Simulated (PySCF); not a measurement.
**C₃H₈GeS: core binding energies at several levels of theory**

Aim: compute the core binding energies of C₃H₈GeS (`S[C@@H]1C[CH2][GeH2]1`) at several levels, and see how far they spread and what each costs.

The runs use PySCF 2.14.0, with density-fitted response routines of our own; the level of theory stands in each step. All values are computed, except where a source is named. Atoms are numbered from 0 throughout.

### Step 1. Starting geometry

13 atoms, charge 0, multiplicity 1; geometry from: GFN2-xTB. The atoms were then displaced at random by about 0.01 Å, so the start is not that level's minimum.

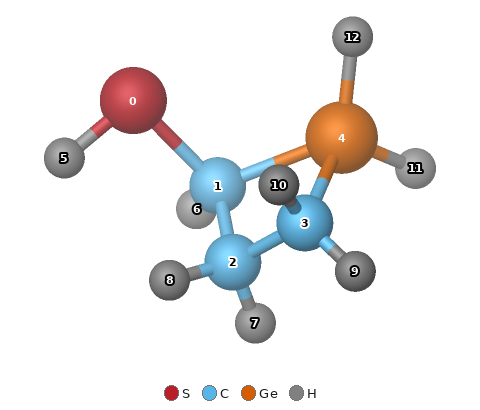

As it starts; sulfur red, carbon blue, germanium orange, hydrogen grey, atoms numbered.

### Step 2. Geometry optimisation at PBE0-D3(BJ)/def2-SVP

What the job is given:

```
{"job": {"xc": "PBE0", "basis": "def2-SVP", "d3": "d3bj", "grid": 1, "shake": 0.01, "kind": "geom"}, "charge": 0, "multiplicity": 1}
S      1.421320    -1.046640     1.461190
C      0.625220    -0.786270    -0.178410
C      0.527200     0.695140    -0.585000
C     -0.765400     1.115920     0.040020
Ge    -1.357870    -0.805150     0.085530
H      2.574740    -0.459200     1.164990
H      1.163220    -1.420140    -0.888270
H      0.511470     0.764580    -1.670580
H      1.394520     1.303310    -0.223550
H     -1.360830     1.833410    -0.535910
H     -0.671980     1.514010     1.054820
H     -2.142340    -1.300750    -1.079270
H     -1.913430    -1.425100     1.344130
```

Launch:

```bash
OMP_NUM_THREADS=1 python probes_run.py task.json out
```

One launch serves the whole session: the jobs run in the order shown.

The log of the run:

```text
step   0  E = -2593.28500564  max force = 0.031776
step   1  E = -2593.28982120  max force = 0.006770
step   2  E = -2593.29029646  max force = 0.001394
step   3  E = -2593.29034000  max force = 0.000572
step   4  E = -2593.29035729  max force = 0.000748
step   5  E = -2593.29037045  max force = 0.000620
step   6  E = -2593.29037796  max force = 0.000393
optimisation converged
```

Run time: 53 s. Hardware: 1 thread of Arm Neoverse V1, shared host; peak memory 0.53 GiB.

Relaxation path:

| step | energy from step 0 (eV) | largest force component (eV/Å) |
| --- | --- | --- |
| 0 | 0.0000 | 1.6340 |
| 1 | -0.1310 | 0.3481 |
| 2 | -0.1440 | 0.0717 |
| 3 | -0.1452 | 0.0294 |
| 4 | -0.1456 | 0.0385 |
| 5 | -0.1460 | 0.0319 |
| 6 | -0.1462 | 0.0202 |

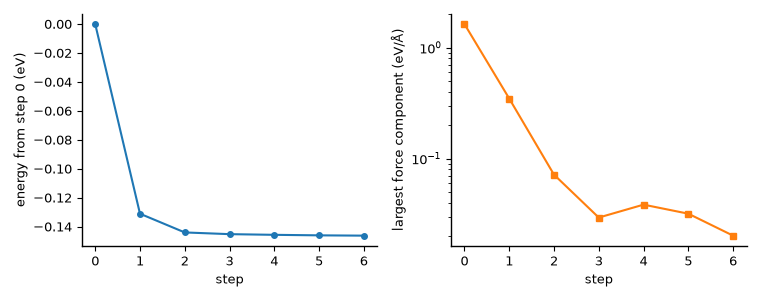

Energy and force, step by step.

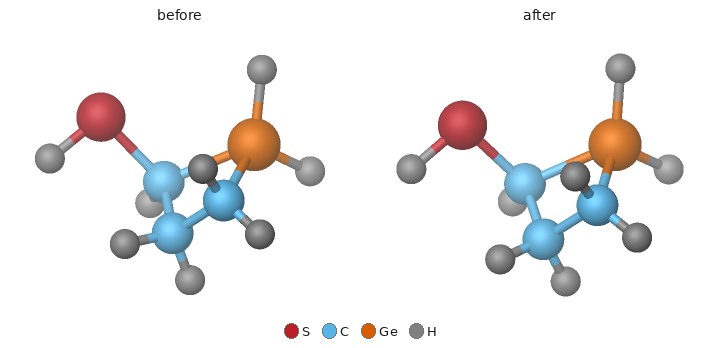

The geometry before (left) and after (right).

Distances of close pairs at the start and the end, largest changes first:

```csv
bond,before (Å),after (Å),change (Å)
Ge4–H11,1.489,1.541,+0.052
C2–C3,1.496,1.544,+0.048
C3–Ge4,2.011,1.974,-0.037
Ge4–H12,1.509,1.539,+0.030
S0–C1,1.841,1.811,-0.030
S0–H5,1.328,1.355,+0.027
C2–H7,1.088,1.104,+0.016
C2–H8,1.119,1.104,-0.015
```

The next job starts from the end point, and lists it.

```csv
at the end point,value
point group (found at 0.08 Å tolerance),C1
"rotational constants (GHz, main isotopes)","4.104, 1.856, 1.490"
dipole moment (D),1.54
```

### Step 3. Core holes by ΔSCF: SCAN, X2C

What the job is given:

```
{"job": {"kind": "xps"}, "charge": 0, "multiplicity": 1}
S      1.425833    -0.658710     1.528675
C      0.644268    -0.645072    -0.105148
C      0.403095     0.769490    -0.686452
C     -0.951347     1.167659    -0.060289
Ge    -1.332009    -0.756914     0.159563
H      2.602545    -0.089144     1.171870
H      1.143632    -1.355244    -0.778675
H      0.293631     0.677771    -1.780876
H      1.229168     1.478524    -0.503755
H     -1.605674     1.803059    -0.671473
H     -0.821907     1.626347     0.930796
H     -2.051430    -1.415038    -1.033918
H     -1.863998    -1.312035     1.492692
```

With the program's defaults for keys left out, this is: delta-SCF UKS SCAN, pcX-2 on the ionised atom, pcseg-1 elsewhere, spin-free X2C.

The log of the run:

```text
ground state, core basis on atom 0 (S), 169 functions
  cycle   1  E = -2612.28542385  |g| = 4.59e-01
  cycle   2  E = -2612.18354029  |g| = 7.32e-01
  cycle   3  E = -2612.34096581  |g| = 9.90e-02
  cycle   4  E = -2612.34337384  |g| = 4.61e-02
  cycle   5  E = -2612.34386301  |g| = 1.33e-02
  cycle   6  E = -2612.34391077  |g| = 4.31e-03
  cycle   7  E = -2612.34391535  |g| = 8.48e-04
  cycle   8  E = -2612.34391655  |g| = 3.17e-04
  E(ground) = -2612.48261960 Eh
hole in S 1s of atom 0
  cycle   1  E = -2520.11125298  |g| = 5.08e+00
  cycle   2  E = -2518.61407547  |g| = 2.62e+00
  cycle   3  E = -2510.59726320  |g| = 3.10e+00
  cycle   4  E = -2521.27490933  |g| = 2.94e-01
  cycle   5  E = -2521.25796513  |g| = 3.23e-01
  cycle   6  E = -2521.31992112  |g| = 6.78e-02
  cycle   7  E = -2521.32203967  |g| = 2.57e-02
  cycle   8  E = -2521.32236216  |g| = 9.59e-03
  cycle   9  E = -2521.32240874  |g| = 2.43e-03
  cycle  10  E = -2521.32241315  |g| = 8.73e-04
  cycle  11  E = -2521.32241225  |g| = 2.87e-04
  E(ion) = -2521.45324400 Eh   <S^2> = 0.7516   hole on atom = 1.000   binding energy = 2477.035 eV
hole in S 2p of atom 0
  cycle   1  E = -2605.67256782  |g| = 1.52e+00
  cycle   2  E = -2603.94222133  |g| = 1.83e+00
  cycle   3  E = -2605.69757354  |g| = 7.90e-01
  cycle   4  E = -2606.08946991  |g| = 1.73e-01
  cycle   5  E = -2606.09983886  |g| = 1.38e-01
  cycle   6  E = -2606.11017825  |g| = 2.99e-02
  cycle   7  E = -2606.11066046  |g| = 9.06e-03
  cycle   8  E = -2606.11070508  |g| = 3.11e-03
  cycle   9  E = -2606.11071241  |g| = 1.34e-03
  cycle  10  E = -2606.11071475  |g| = 6.92e-04
  cycle  11  E = -2606.11071383  |g| = 4.64e-04
  E(ion) = -2606.25686036 Eh   <S^2> = 0.7531   hole on atom = 1.001   binding energy = 169.412 eV
  2p3/2 = 169.206 eV   2p1/2 = 170.466 eV
ground state, core basis on atom 1 (C), 158 functions
  cycle   1  E = -2612.19765970  |g| = 6.50e-02
  cycle   2  E = -2612.19740770  |g| = 4.41e-02
  cycle   3  E = -2612.19778512  |g| = 2.58e-02
  cycle   4  E = -2612.19794236  |g| = 9.01e-03
  cycle   5  E = -2612.19796926  |g| = 7.15e-04
  cycle   6  E = -2612.19796876  |g| = 2.06e-04
  E(ground) = -2612.35167240 Eh
hole in C 1s of atom 1
  cycle   1  E = -2600.91726546  |g| = 1.52e+00
  cycle   2  E = -2599.53038579  |g| = 2.23e+00
  cycle   3  E = -2601.42802641  |g| = 4.30e-01
  cycle   4  E = -2601.49872059  |g| = 1.82e-01
  cycle   5  E = -2601.51639510  |g| = 4.64e-02
  cycle   6  E = -2601.51748129  |g| = 1.31e-02
  cycle   7  E = -2601.51756904  |g| = 5.70e-03
  cycle   8  E = -2601.51759115  |g| = 2.07e-03
  cycle   9  E = -2601.51759655  |g| = 1.41e-03
  cycle  10  E = -2601.51759814  |g| = 5.38e-04
  cycle  11  E = -2601.51759916  |g| = 2.36e-04
  E(ion) = -2601.67154370 Eh   <S^2> = 0.7775   hole on atom = 1.000   binding energy = 290.621 eV
ground state, core basis on atom 2 (C), 158 functions
  cycle   1  E = -2612.19674340  |g| = 5.71e-02
  cycle   2  E = -2612.19671156  |g| = 1.77e-02
  cycle   3  E = -2612.19666316  |g| = 2.21e-02
  cycle   4  E = -2612.19678907  |g| = 3.38e-03
  cycle   5  E = -2612.19679241  |g| = 5.32e-04
  cycle   6  E = -2612.19678952  |g| = 9.30e-05
  E(ground) = -2612.35001173 Eh
hole in C 1s of atom 2
  cycle   1  E = -2600.93543456  |g| = 1.51e+00
  cycle   2  E = -2599.81076390  |g| = 2.09e+00
  cycle   3  E = -2601.41943097  |g| = 4.29e-01
  cycle   4  E = -2601.46394550  |g| = 2.95e-01
  cycle   5  E = -2601.50987302  |g| = 7.60e-02
  cycle   6  E = -2601.51230273  |g| = 2.02e-02
  cycle   7  E = -2601.51254069  |g| = 7.09e-03
  cycle   8  E = -2601.51257886  |g| = 2.11e-03
  cycle   9  E = -2601.51258040  |g| = 1.27e-03
  cycle  10  E = -2601.51258224  |g| = 7.04e-04
  cycle  11  E = -2601.51258365  |g| = 2.30e-04
  E(ion) = -2601.66498126 Eh   <S^2> = 0.7711   hole on atom = 1.000   binding energy = 290.754 eV
ground state, core basis on atom 3 (C), 158 functions
  cycle   1  E = -2612.19713616  |g| = 5.79e-02
  cycle   2  E = -2612.19708367  |g| = 2.28e-02
  cycle   3  E = -2612.19708460  |g| = 2.25e-02
  cycle   4  E = -2612.19721786  |g| = 2.28e-03
  cycle   5  E = -2612.19721761  |g| = 4.41e-04
  E(ground) = -2612.35092202 Eh
hole in C 1s of atom 3
  cycle   1  E = -2600.94991626  |g| = 1.51e+00
  cycle   2  E = -2599.80064157  |g| = 2.07e+00
  cycle   3  E = -2601.46725603  |g| = 3.72e-01
  cycle   4  E = -2601.52197442  |g| = 1.62e-01
  cycle   5  E = -2601.53607701  |g| = 5.88e-02
  cycle   6  E = -2601.53776725  |g| = 1.02e-02
  cycle   7  E = -2601.53781509  |g| = 5.73e-03
  cycle   8  E = -2601.53783943  |g| = 1.86e-03
  cycle   9  E = -2601.53783979  |g| = 1.35e-03
  cycle  10  E = -2601.53784110  |g| = 6.66e-04
  cycle  11  E = -2601.53784154  |g| = 1.83e-04
  E(ion) = -2601.69011885 Eh   <S^2> = 0.7715   hole on atom = 1.000   binding energy = 290.095 eV
```

Wall time 37 s (1 thread of Arm Neoverse V1, shared host); peak memory 0.53 GiB.

The holes in one table. −ε is the ground-state orbital energy:

```csv
hole,stands for,environment,ΔSCF (eV; 2p as the shell's mean),−ε (eV),⟨S²⟩
S1s on S0,S0,thiol sulfur,2477.04,2414.8,0.752
S2p on S0,S0,thiol sulfur,169.63,157.9,0.753
C1s on C1,C1,sp3 CH bonded to Ge and S,290.62,274.6,0.778
C1s on C2,C2,sp3 CH2 in a ring,290.75,274.1,0.771
C1s on C3,C3,sp3 CH2 bonded to Ge,290.10,273.7,0.771
```

With the spin-orbit splitting: S0 2p3/2 169.21, 2p1/2 170.47 eV. The table gives each 2p level as the mean over the whole 2p shell (two parts 2p3/2, one part 2p1/2), which differs a little from the single hole in the log.

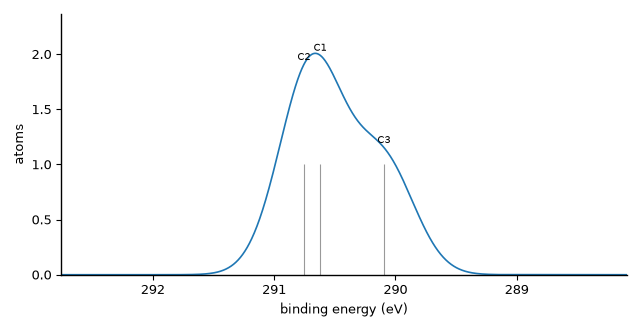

The C1s photoelectron lines, weighted by the number of atoms. Lines are broadened to a width of 0.60 eV (Gaussian).

### Step 4. Core holes by ΔSCF: B3LYP, X2C

Same as in step 3 but for these lines:

```diff
@@ -1,2 +1,2 @@
-{"job": {"kind": "xps"}, "charge": 0, "multiplicity": 1}
+{"job": {"kind": "xps", "xc": "B3LYP"}, "charge": 0, "multiplicity": 1}
 S      1.425833    -0.658710     1.528675
```

Level: delta-SCF UKS B3LYP, pcX-2 on the ionised atom, pcseg-1 elsewhere, spin-free X2C.

The log of the run:

```text
ground state, core basis on atom 0 (S), 169 functions
  cycle   1  E = -2612.44207988  |g| = 3.69e-01
  cycle   2  E = -2612.40933607  |g| = 5.08e-01
  cycle   3  E = -2612.48086977  |g| = 6.78e-02
  cycle   4  E = -2612.48193488  |g| = 2.88e-02
  cycle   5  E = -2612.48210964  |g| = 8.17e-03
  cycle   6  E = -2612.48212345  |g| = 2.78e-03
  cycle   7  E = -2612.48212478  |g| = 4.38e-04
  E(ground) = -2612.48595455 Eh
hole in S 1s of atom 0
  cycle   1  E = -2520.32931048  |g| = 5.14e+00
  cycle   2  E = -2519.15418348  |g| = 2.57e+00
  cycle   3  E = -2515.00702789  |g| = 2.76e+00
  cycle   4  E = -2521.50437890  |g| = 2.08e-01
  cycle   5  E = -2521.51406596  |g| = 1.51e-01
  cycle   6  E = -2521.52773405  |g| = 4.36e-02
  cycle   7  E = -2521.52866774  |g| = 1.39e-02
  cycle   8  E = -2521.52875583  |g| = 6.43e-03
  cycle   9  E = -2521.52877793  |g| = 1.51e-03
  cycle  10  E = -2521.52877395  |g| = 3.95e-04
  E(ion) = -2521.53262466 Eh   <S^2> = 0.7516   hole on atom = 1.000   binding energy = 2474.966 eV
hole in S 2p of atom 0
  cycle   1  E = -2605.83712712  |g| = 1.52e+00
  cycle   2  E = -2605.75552567  |g| = 1.25e+00
  cycle   3  E = -2606.22963804  |g| = 2.40e-01
  cycle   4  E = -2606.25778307  |g| = 1.07e-01
  cycle   5  E = -2606.26318573  |g| = 4.17e-02
  cycle   6  E = -2606.26412393  |g| = 7.95e-03
  cycle   7  E = -2606.26415684  |g| = 1.73e-03
  cycle   8  E = -2606.26415501  |g| = 6.69e-04
  cycle   9  E = -2606.26415438  |g| = 2.01e-04
  E(ion) = -2606.26798162 Eh   <S^2> = 0.7517   hole on atom = 1.001   binding energy = 169.200 eV
  2p3/2 = 168.925 eV   2p1/2 = 170.159 eV
ground state, core basis on atom 1 (C), 158 functions
  cycle   1  E = -2612.34771037  |g| = 4.43e-02
  cycle   2  E = -2612.34759491  |g| = 2.89e-02
  cycle   3  E = -2612.34769889  |g| = 2.14e-02
  cycle   4  E = -2612.34781597  |g| = 3.12e-03
  cycle   5  E = -2612.34781834  |g| = 2.72e-04
  E(ground) = -2612.35187592 Eh
hole in C 1s of atom 1
  cycle   1  E = -2601.07546539  |g| = 1.53e+00
  cycle   2  E = -2599.94662724  |g| = 2.13e+00
  cycle   3  E = -2601.61374000  |g| = 3.39e-01
  cycle   4  E = -2601.66033170  |g| = 1.20e-01
  cycle   5  E = -2601.66788979  |g| = 2.67e-02
  cycle   6  E = -2601.66825362  |g| = 7.18e-03
  cycle   7  E = -2601.66828215  |g| = 2.22e-03
  cycle   8  E = -2601.66828848  |g| = 1.13e-03
  cycle   9  E = -2601.66829040  |g| = 5.27e-04
  cycle  10  E = -2601.66828947  |g| = 1.78e-04
  E(ion) = -2601.67228045 Eh   <S^2> = 0.7644   hole on atom = 1.000   binding energy = 290.607 eV
ground state, core basis on atom 2 (C), 158 functions
  cycle   1  E = -2612.34682741  |g| = 4.51e-02
  cycle   2  E = -2612.34674685  |g| = 2.75e-02
  cycle   3  E = -2612.34684964  |g| = 1.76e-02
  cycle   4  E = -2612.34692504  |g| = 3.30e-03
  cycle   5  E = -2612.34693080  |g| = 3.49e-04
  E(ground) = -2612.35060372 Eh
hole in C 1s of atom 2
  cycle   1  E = -2601.09071290  |g| = 1.52e+00
  cycle   2  E = -2600.26529402  |g| = 1.95e+00
  cycle   3  E = -2601.60911362  |g| = 3.25e-01
  cycle   4  E = -2601.64256383  |g| = 1.77e-01
  cycle   5  E = -2601.65854065  |g| = 4.56e-02
  cycle   6  E = -2601.65951966  |g| = 8.96e-03
  cycle   7  E = -2601.65956997  |g| = 2.21e-03
  cycle   8  E = -2601.65957634  |g| = 8.81e-04
  cycle   9  E = -2601.65957677  |g| = 4.22e-04
  E(ion) = -2601.66313693 Eh   <S^2> = 0.7611   hole on atom = 1.000   binding energy = 290.821 eV
ground state, core basis on atom 3 (C), 158 functions
  cycle   1  E = -2612.34742817  |g| = 4.29e-02
  cycle   2  E = -2612.34738290  |g| = 2.04e-02
  cycle   3  E = -2612.34741084  |g| = 1.73e-02
  cycle   4  E = -2612.34748318  |g| = 1.29e-03
  cycle   5  E = -2612.34748636  |g| = 2.82e-04
  E(ground) = -2612.35148424 Eh
hole in C 1s of atom 3
  cycle   1  E = -2601.10570669  |g| = 1.52e+00
  cycle   2  E = -2600.35206849  |g| = 1.90e+00
  cycle   3  E = -2601.65038483  |g| = 2.79e-01
  cycle   4  E = -2601.68255136  |g| = 7.39e-02
  cycle   5  E = -2601.68491114  |g| = 3.31e-02
  cycle   6  E = -2601.68547851  |g| = 7.15e-03
  cycle   7  E = -2601.68550715  |g| = 2.67e-03
  cycle   8  E = -2601.68551031  |g| = 1.05e-03
  cycle   9  E = -2601.68551151  |g| = 4.61e-04
  E(ion) = -2601.68945822 Eh   <S^2> = 0.7615   hole on atom = 1.000   binding energy = 290.129 eV
```

Wall time 49 s (1 thread of Arm Neoverse V1, shared host); peak memory 0.67 GiB.

Binding energies by hole, beside the orbital energy of the ground state; the difference holds orbital relaxation and, for a density functional, its self-interaction error:

```
     hole  stands for                environment  ΔSCF (eV; 2p as the shell's mean)  −ε (eV)   ⟨S²⟩
S1s on S0          S0               thiol sulfur                            2474.97   2425.0  0.752
S2p on S0          S0               thiol sulfur                             169.34    160.2  0.752
C1s on C1          C1  sp3 CH bonded to Ge and S                             290.61    277.8  0.764
C1s on C2          C2          sp3 CH2 in a ring                             290.82    277.4  0.761
C1s on C3          C3       sp3 CH2 bonded to Ge                             290.13    277.0  0.761
```

With the spin-orbit splitting: S0 2p3/2 168.92, 2p1/2 170.16 eV. The table gives each 2p level as the mean over the whole 2p shell (two parts 2p3/2, one part 2p1/2), which differs a little from the single hole in the log.

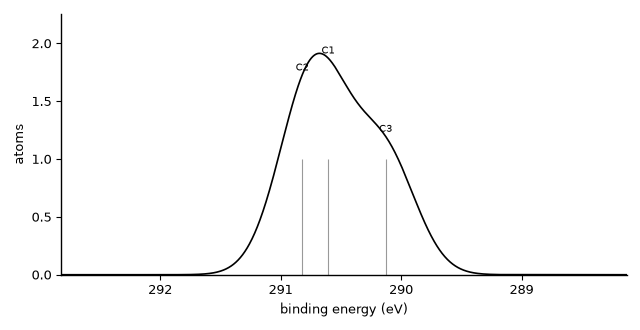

The C1s photoelectron lines, weighted by the number of atoms. Lines are broadened to a width of 0.60 eV (Gaussian).

### Step 5. X-ray photoelectron lines: PBE0, X2C

Same as in step 4 but for these lines:

```diff
@@ -1,2 +1,2 @@
-{"job": {"kind": "xps", "xc": "B3LYP"}, "charge": 0, "multiplicity": 1}
+{"job": {"kind": "xps", "xc": "PBE0"}, "charge": 0, "multiplicity": 1}
 S      1.425833    -0.658710     1.528675
```

With the program's defaults for keys left out, this is: delta-SCF UKS PBE0, pcX-2 on the ionised atom, pcseg-1 elsewhere, spin-free X2C.

The log of the run:

```text
ground state, core basis on atom 0 (S), 169 functions
  cycle   1  E = -2611.83207460  |g| = 3.19e-01
  cycle   2  E = -2611.82092150  |g| = 3.86e-01
  cycle   3  E = -2611.86174420  |g| = 5.31e-02
  cycle   4  E = -2611.86235824  |g| = 2.50e-02
  cycle   5  E = -2611.86249889  |g| = 6.19e-03
  cycle   6  E = -2611.86250774  |g| = 2.31e-03
  cycle   7  E = -2611.86250810  |g| = 3.39e-04
  E(ground) = -2611.86558622 Eh
hole in S 1s of atom 0
  cycle   1  E = -2519.73352101  |g| = 5.13e+00
  cycle   2  E = -2520.07460979  |g| = 2.09e+00
  cycle   3  E = -2520.63749713  |g| = 7.63e-01
  cycle   4  E = -2520.90339806  |g| = 2.31e-01
  cycle   5  E = -2520.92831724  |g| = 9.29e-02
  cycle   6  E = -2520.93292730  |g| = 1.62e-02
  cycle   7  E = -2520.93304753  |g| = 6.84e-03
  cycle   8  E = -2520.93306989  |g| = 1.44e-03
  cycle   9  E = -2520.93306914  |g| = 4.79e-04
  E(ion) = -2520.93616408 Eh   <S^2> = 0.7516   hole on atom = 1.000   binding energy = 2474.316 eV
hole in S 2p of atom 0
  cycle   1  E = -2605.22513661  |g| = 1.52e+00
  cycle   2  E = -2605.25707809  |g| = 1.13e+00
  cycle   3  E = -2605.62937450  |g| = 1.96e-01
  cycle   4  E = -2605.64790809  |g| = 8.54e-02
  cycle   5  E = -2605.65145149  |g| = 3.05e-02
  cycle   6  E = -2605.65193854  |g| = 5.94e-03
  cycle   7  E = -2605.65195727  |g| = 1.23e-03
  cycle   8  E = -2605.65195793  |g| = 4.91e-04
  E(ion) = -2605.65502681 Eh   <S^2> = 0.7520   hole on atom = 1.001   binding energy = 168.998 eV
  2p3/2 = 168.719 eV   2p1/2 = 169.949 eV
ground state, core basis on atom 1 (C), 158 functions
  cycle   1  E = -2611.72915120  |g| = 6.01e-02
  cycle   2  E = -2611.72905252  |g| = 2.84e-02
  cycle   3  E = -2611.72906430  |g| = 2.75e-02
  cycle   4  E = -2611.72926300  |g| = 2.19e-03
  cycle   5  E = -2611.72926700  |g| = 2.06e-04
  E(ground) = -2611.73243311 Eh
hole in C 1s of atom 1
  cycle   1  E = -2600.47327765  |g| = 1.53e+00
  cycle   2  E = -2599.54164259  |g| = 2.00e+00
  cycle   3  E = -2601.01319542  |g| = 3.30e-01
  cycle   4  E = -2601.05916256  |g| = 1.05e-01
  cycle   5  E = -2601.06489768  |g| = 2.28e-02
  cycle   6  E = -2601.06516763  |g| = 6.34e-03
  cycle   7  E = -2601.06519379  |g| = 2.32e-03
  cycle   8  E = -2601.06520236  |g| = 1.14e-03
  cycle   9  E = -2601.06520369  |g| = 5.58e-04
  cycle  10  E = -2601.06520472  |g| = 1.60e-04
  E(ion) = -2601.06833893 Eh   <S^2> = 0.7695   hole on atom = 1.000   binding energy = 290.185 eV
ground state, core basis on atom 2 (C), 158 functions
  cycle   1  E = -2611.72780165  |g| = 6.10e-02
  cycle   2  E = -2611.72772668  |g| = 2.78e-02
  cycle   3  E = -2611.72778166  |g| = 2.32e-02
  cycle   4  E = -2611.72791777  |g| = 3.08e-03
  cycle   5  E = -2611.72792026  |g| = 3.28e-04
  E(ground) = -2611.73072968 Eh
hole in C 1s of atom 2
  cycle   1  E = -2600.49158289  |g| = 1.52e+00
  cycle   2  E = -2599.85330144  |g| = 1.80e+00
  cycle   3  E = -2601.01451549  |g| = 3.08e-01
  cycle   4  E = -2601.04847447  |g| = 1.40e-01
  cycle   5  E = -2601.05833730  |g| = 3.93e-02
  cycle   6  E = -2601.05908638  |g| = 7.15e-03
  cycle   7  E = -2601.05912213  |g| = 2.25e-03
  cycle   8  E = -2601.05912689  |g| = 9.47e-04
  cycle   9  E = -2601.05912913  |g| = 3.89e-04
  E(ion) = -2601.06183659 Eh   <S^2> = 0.7648   hole on atom = 1.000   binding energy = 290.315 eV
ground state, core basis on atom 3 (C), 158 functions
  cycle   1  E = -2611.72830514  |g| = 5.90e-02
  cycle   2  E = -2611.72828153  |g| = 1.90e-02
  cycle   3  E = -2611.72828255  |g| = 1.88e-02
  cycle   4  E = -2611.72836757  |g| = 1.62e-03
  cycle   5  E = -2611.72837070  |g| = 2.94e-04
  E(ground) = -2611.73146727 Eh
hole in C 1s of atom 3
  cycle   1  E = -2600.50561046  |g| = 1.52e+00
  cycle   2  E = -2599.94094093  |g| = 1.75e+00
  cycle   3  E = -2601.05295068  |g| = 2.67e-01
  cycle   4  E = -2601.08279461  |g| = 6.01e-02
  cycle   5  E = -2601.08426983  |g| = 2.80e-02
  cycle   6  E = -2601.08468174  |g| = 5.67e-03
  cycle   7  E = -2601.08470226  |g| = 2.43e-03
  cycle   8  E = -2601.08470828  |g| = 1.04e-03
  cycle   9  E = -2601.08471016  |g| = 4.32e-04
  E(ion) = -2601.08773226 Eh   <S^2> = 0.7653   hole on atom = 1.000   binding energy = 289.631 eV
```

Wall time 47 s (1 thread of Arm Neoverse V1, shared host); peak memory 0.7 GiB.

Binding energies by hole, beside the orbital energy of the ground state; the difference holds orbital relaxation and, for a density functional, its self-interaction error:

```csv
hole,stands for,environment,ΔSCF (eV; 2p as the shell's mean),−ε (eV),⟨S²⟩
S1s on S0,S0,thiol sulfur,2474.32,2429.6,0.752
S2p on S0,S0,thiol sulfur,169.13,161.3,0.752
C1s on C1,C1,sp3 CH bonded to Ge and S,290.18,279.3,0.769
C1s on C2,C2,sp3 CH2 in a ring,290.32,278.8,0.765
C1s on C3,C3,sp3 CH2 bonded to Ge,289.63,278.4,0.765
```

With the spin-orbit splitting: S0 2p3/2 168.72, 2p1/2 169.95 eV. The table gives each 2p level as the mean over the whole 2p shell (two parts 2p3/2, one part 2p1/2), which differs a little from the single hole in the log.

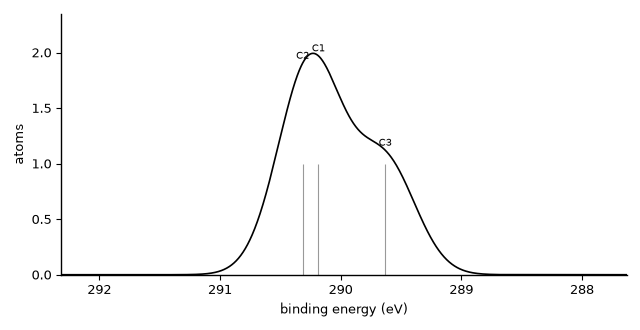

The C1s photoelectron lines, weighted by the number of atoms. Lines are broadened to a width of 0.60 eV (Gaussian).

[end of part 1 of 3]
